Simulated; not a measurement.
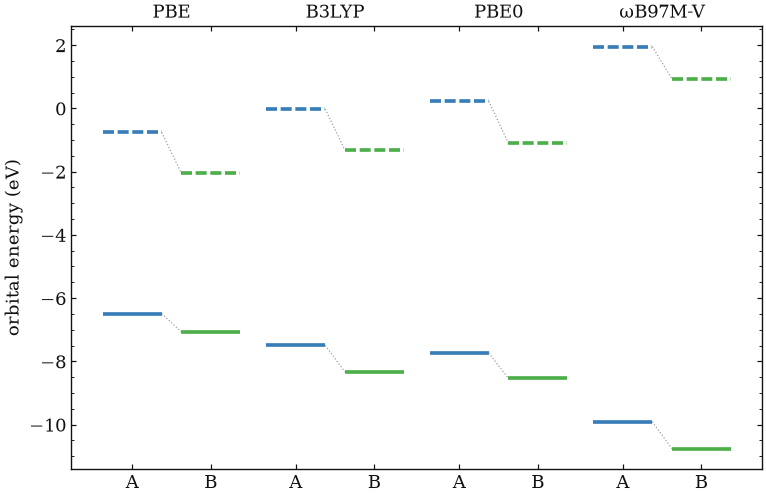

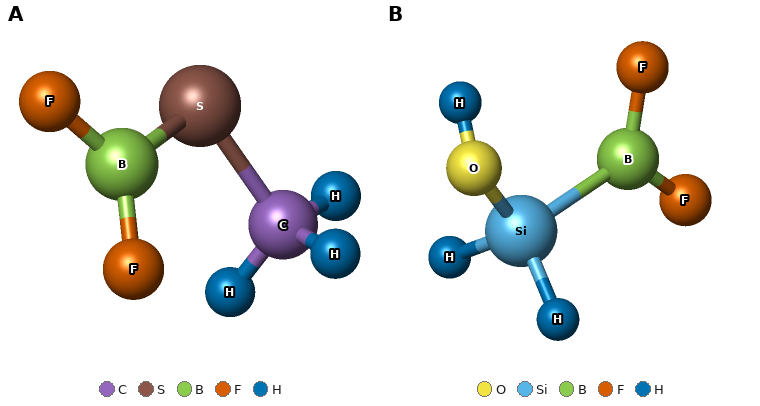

One change: A, CH₃BF₂S (SMILES CSB(F)F), becomes B, BSiH₃OF₂ (SMILES O[SiH2]B(F)F). CH₃S (bound through S) on B is replaced by SiH₃O (bound through Si). HOMO (solid) and LUMO (dashed) computed in def2-TZVPP at PBE0-D4/def2-TZVP geometries, both minima by their frequencies, gas phase. Empty levels above zero depend strongly on the basis.

### What does the change do to HOMO and LUMO?

PBE: the HOMO falls by 0.58 eV, the LUMO falls by 1.29 eV, and the separation goes from 5.73 to 5.02 eV. B3LYP: the HOMO falls by 0.84 eV, the LUMO falls by 1.30 eV, and the separation goes from 7.48 to 7.01 eV. PBE0: the HOMO falls by 0.80 eV, the LUMO falls by 1.32 eV, and the separation goes from 7.96 to 7.44 eV. ωB97M-V: the HOMO falls by 0.85 eV, the LUMO falls by 1.02 eV, and the separation goes from 11.87 to 11.70 eV.

### Do the functionals agree on the effect?

They agree on the direction for both levels; the HOMO shift lies between −0.85 and −0.58 eV and the LUMO shift between −1.32 and −1.02 eV, while the separations themselves differ by up to 6.7 eV between functionals.

Caveats: one conformer of each flexible molecule.
